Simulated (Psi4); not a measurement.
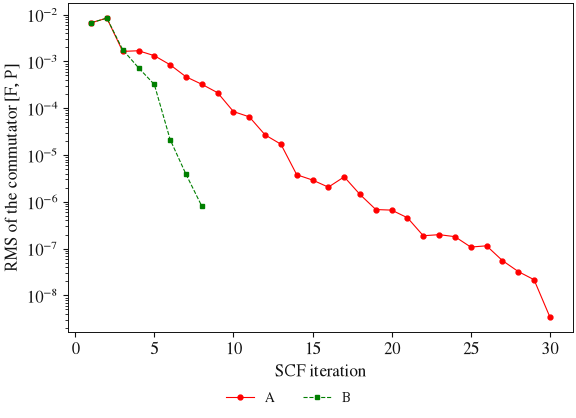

Two SCF runs that differ in one setting.
System: CHNO (SMILES N=C=O).
Method: Psi4, RKS B3PW91, may-cc-pVTZ.

A: damping_percentage set to 40
B: usual settings

How did each SCF end?

Run B converged in 8 iterations. Run A converged in 30 iterations. Damping keeps part of the old density at each step, which slows an SCF that didn't need it. Both end at the same energy within 1 meV.

Timing: of two timed runs behind this (inputs of 4 atoms), the shorter took 19 s of wall time and the longer 25 s, on one thread of AMD EPYC 7B13 (Zen 3). The hosts were shared with other jobs.
